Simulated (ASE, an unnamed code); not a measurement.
## Random rock-salt alloy of CaS and PbS (64 atoms): a reference run and its variants

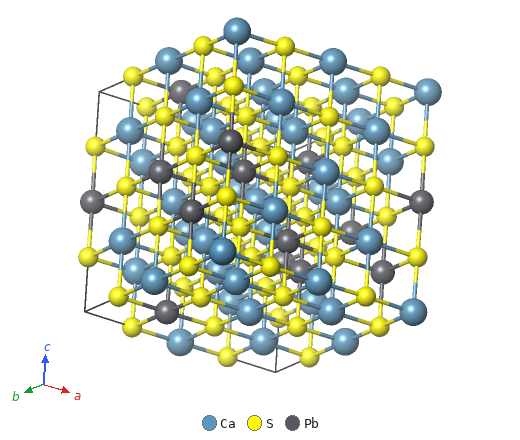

The cell (calcium blue, sulfur yellow, lead dark grey). Some periodic images of atoms are drawn too.

The cell holds 64 atoms: 24 Ca, 32 S and 8 Pb. Cell: a = 11.503 Å, b = 11.503 Å, c = 11.503 Å, α = 90.0°, β = 90.0°, γ = 90.0°. It derives from CaS (rock-salt) and PbS, repeated 2×2×2. Rock-salt CaS, 2 x 2 x 2 conventional cells, 8 of 32 Ca sites given to Pb at random (x = 0.250), lattice by Vegard's rule (a = 5.752 Å); not relaxed, displaced by a Gaussian of 0.02 Å.

Geometry: as in the input.

Reference run: Kohn-Sham DFT, PBE, PAW (set soft_2), plane waves (unnamed code), cutoff 420 eV, Γ point, fermi-dirac smearing of 0.05 eV.

```
r.m.s. force component                           : 0.2621 eV/Å
pressure                                         : 2.017 GPa
gap (highest filled to lowest empty level) : 1.895 eV
SCF cycles                                       : 8
time                                             : 20 s on 8 threads of Arm Neoverse N1, shared host
```

**Question.** The same geometry is run again with each of these changes. How far do the results move, and how long does each run take?
- k-mesh 2×2×2
- JTH PAW set (1800 eV)
- functional PBE0
- accuracy low

Differences are against the plane-wave reference (Kohn-Sham DFT, PBE, PAW (set soft_2), plane waves), whose r.m.s. force component is 0.262 eV/Å. Energies are set beside the reference only for runs with its functional, potentials and electron count. Times are for 8 threads of Arm Neoverse N1, shared host. The reference's time includes grids, which some other runs skip.

| run | Δ force, r.m.s. (meV/Å) | share of r.m.s. force (%) | Δ energy (meV/atom) | Δ pressure (GPa) | Δ gap (eV) | cycles | time | host memory (GiB) |
| --- | --- | --- | --- | --- | --- | --- | --- | --- |
| reference | - | - | - | - | - | 8 | 20 s | 1.8 |
| k-mesh 2×2×2 | 23.9 | 9.13 | -10.1 | -0.210 | -0.0475 | 7 | 2.7 min | 12 |
| JTH PAW set (1800 eV) | 2.23 | 0.850 | - | 0.0135 | 0.0079 | 12 | 3.4 min | 14 |
| functional PBE0 | 13.8 | 5.25 | - | -0.713 | 1.54 | 19 | 5.4 min | 4.1 |
| accuracy low | 0 | 2.0e-4 | 0 | 0 | 0 | 8 | 17 s | 1.8 |

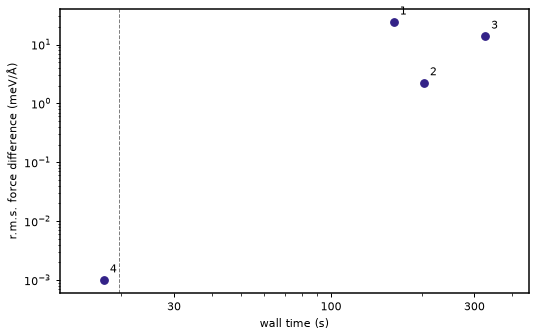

Force difference from the reference against wall time; the dashed line marks the reference's time. Points: 1 k-mesh 2×2×2; 2 JTH PAW set (1800 eV); 3 functional PBE0; 4 accuracy low.

Accuracy low had no effect here: forces stay within 0.002 meV/Å and the energy within 0.002 meV/atom. Among the changes of functional, dispersion, potentials or spin set against this reference, functional PBE0 moves the forces most, by 14 meV/Å r.m.s. (5.3 %). The setting k-mesh 2×2×2 changes forces by 24 meV/Å r.m.s. The tighter setting k-mesh 2×2×2 moves forces by 9.1 %, so the reference isn't converged in that respect. The gap changes by +1.54 eV with PBE0. 

[Logs are printed without paths, hosts, clocks, repeated set-up lines and the standing remarks that a program may print on its own settings, such as how far it seeks lower states.]

[Hosts, paths, dates, database ids (printed as entryN), source tags and the programs' standing remarks are cut or masked in the printed files.]
